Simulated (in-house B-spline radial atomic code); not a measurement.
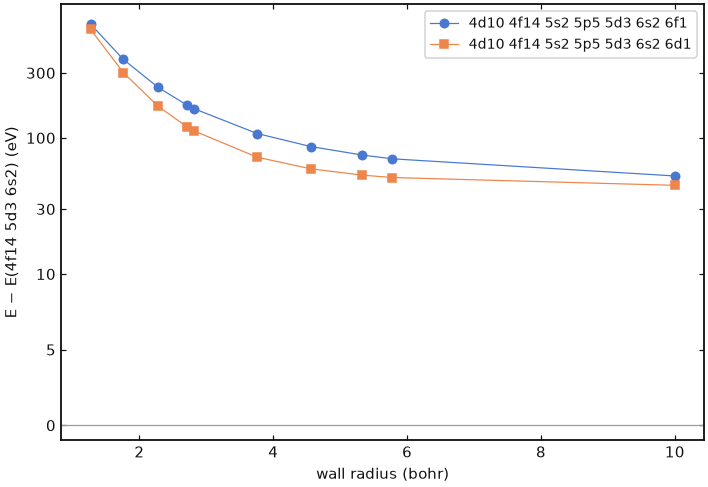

System: the neutral tantalum atom, configuration [Xe] 4f14 5d3 6s2. It is put inside a hard spherical wall of varying radius. All numbers are computed, not measured: scalar-relativistic (spin-free one-electron X2C) PBE, spherical fractional occupations, Fermi nucleus, hard spherical wall, basis-set limit (an in-house B-spline radial code). The runs are spin-unpolarised. The plot shows the energy of other fillings against the starting one at the same radius, on a scale that is linear within ±10 eV and logarithmic beyond.

> Which of the fillings is lower at each radius?

Against 4f14 5d3 6s2: 4d10 4f14 5s2 5p5 5d3 6s2 6f1 lies 52.5 eV above it at 10 bohr and never crosses it, ending at 684.5 eV at 1.27 bohr; 4d10 4f14 5s2 5p5 5d3 6s2 6d1 lies 44.8 eV above it at 10 bohr and never crosses it, ending at 627.3 eV at 1.27 bohr. At the tightest wall the lowest of the fillings run is 4f14 5d3 6s2; others weren't tried.

Timing: 30 timed runs behind this took 0.09 to 0.15 s of wall time each (median 0.11 s), on one thread (processor not recorded).
